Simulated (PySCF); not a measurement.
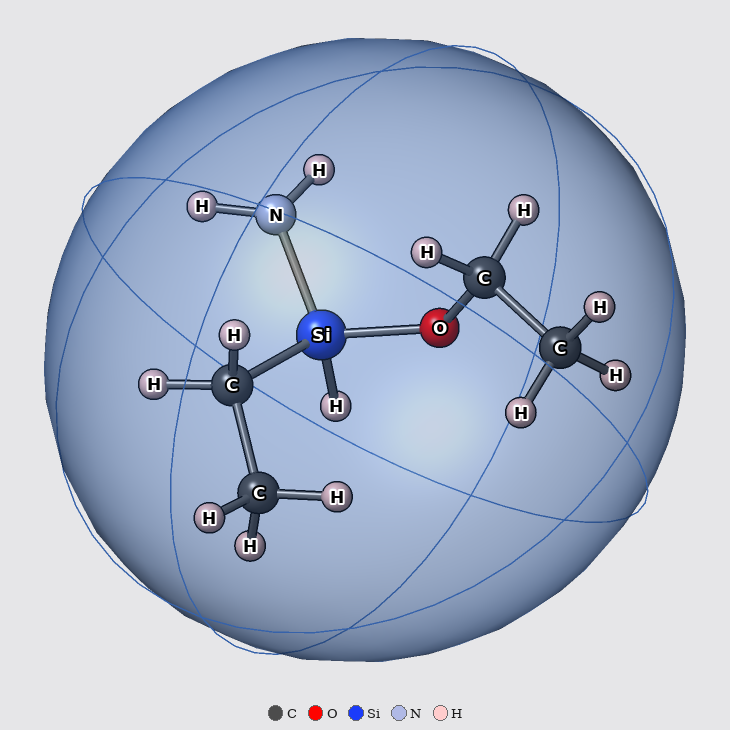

The ellipsoid shows the static dipole polarisability: its half-axes are proportional to the principal values. Computed geometry: GFN2-xTB optimisation. No frequency run is at hand to confirm it as a minimum. Computed with PBE0/def2-SVPD (PySCF 2.14.0).

How large and how anisotropic is the polarisability?

Answer. Principal values 78.2, 89.7, 91.4 bohr³; mean 86.5 bohr³ (12.81 Å³); anisotropy 12.4 bohr³, so the longest axis is 1.17 times the shortest.

The geometry is semi-empirical. Around Si such bond lengths and angles can be off by a tenth of an ångström or more and by several degrees, and values that hang on the shape move with them.

Time and hardware: the TDDFT PBE0/def2-SVPD run behind this (20 atoms in its input) took 66 s of wall time on one thread of Intel Xeon Platinum 8488C, with a peak memory of 1 GiB. The host was shared with other jobs.
